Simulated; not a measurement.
**H₂S···COS: density, localisation and related maps**

Input file:

```
crystal:
  periodic: [false, false, false]
  atoms:
    - {symbol: S, position_ang: [-0.629637, 0.018552, -1.871025]}
    - {symbol: H, position_ang: [0.275819, 0.999004, -1.735394]}
    - {symbol: H, position_ang: [0.311750, -0.932693, -1.778808]}
    - {symbol: O, position_ang: [-1.260586, -0.126754, 1.943159]}
    - {symbol: C, position_ang: [-0.121649, -0.038481, 1.805318]}
    - {symbol: S, position_ang: [1.424303, 0.080472, 1.636850]}
basis:
  gaussian: {orbitals: "def2-TZVPPD.json"}
hamiltonian: {xc: pbe0, dispersion: d4}
output: {orbitals: {seedname: orbitals}}
```

Command:

```sh
dft run in.yaml --threads 4 --pin off --events-out ev --progress --plain --max-ram 9574MiB
```

Geometry: PBE0-D4/def2-TZVP.

Method: RKS PBE0-D4/def2-TZVPPD.

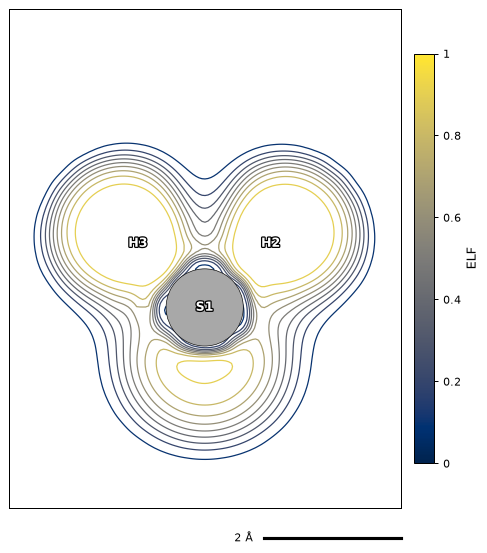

Figure 1. ELF on the plane of atoms H2, S1 and H3. Grey discs cover the atomic cores.

Interpret the plot.

- The section cuts through S and H sites.
- S–H (1.34 Å): the ELF climbs to about 1 towards the hydrogen, as it does in any bond to H.
- The ELF also peaks beside S1, away from the bonds: lone-pair regions.

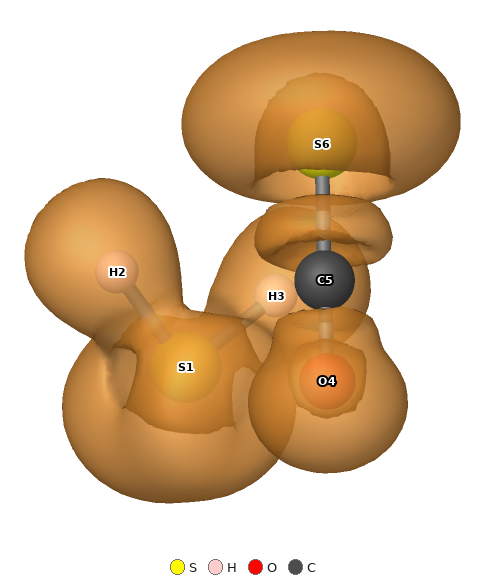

Figure 2. Isosurface of the electron localisation function at 0.75 (orange), seen at an oblique angle. Only the valence region is drawn (cores and ρ < 0.01 e/Å³ removed).

Where are the electrons localised?

The surface consists of one region between bonded C–S atoms (shared pairs), one region on O in which the atom's valence shell and bonds are merged, one ring or bowl of non-bonding electrons around S and one joined region spread over several atoms (H, S), in which their bonds and any lone pairs are merged.


C5···S1 (3.71 Å): the ELF dips to about 0 between them; a non-bonded, intermolecular contact. C–O (1.15 Å): the ELF peaks at about 0.85 between the atoms: a short, multiple covalent bond.

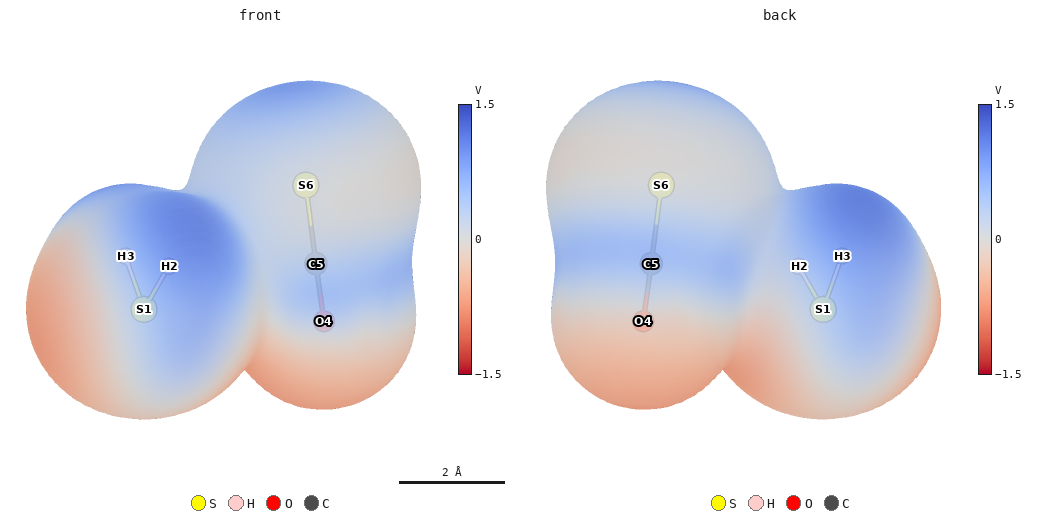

Figure 3. The electrostatic potential painted on the density surface at 0.001 e/bohr³, seen from the front and from behind; red is negative and blue positive.

Where is the surface potential most negative and most positive?

The most negative region (about −0.7 V) lies over S1 and O4, the most positive (about +1.1 V) over H2 and H3.

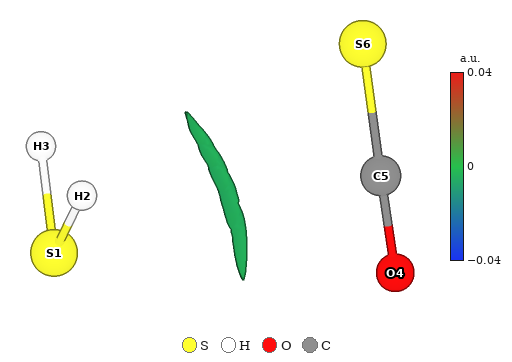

Figure 4. Non-covalent interaction (NCI) plot: the surface where the reduced density gradient is 0.5, for densities under 0.05 a.u., coloured by sign(λ₂)ρ; seen at a tilt.

Which non-covalent interactions does the plot reveal?

Between C5 and S6 on one side and S1 on the other: a weak contact (green).

Run time: the PBE0-D4/def2-TZVPPD run behind this (6 atoms in its input) took 1.9 s of wall time on 4 threads of Intel Xeon Platinum 8259CL. The host was shared with other jobs. The program was a development build.
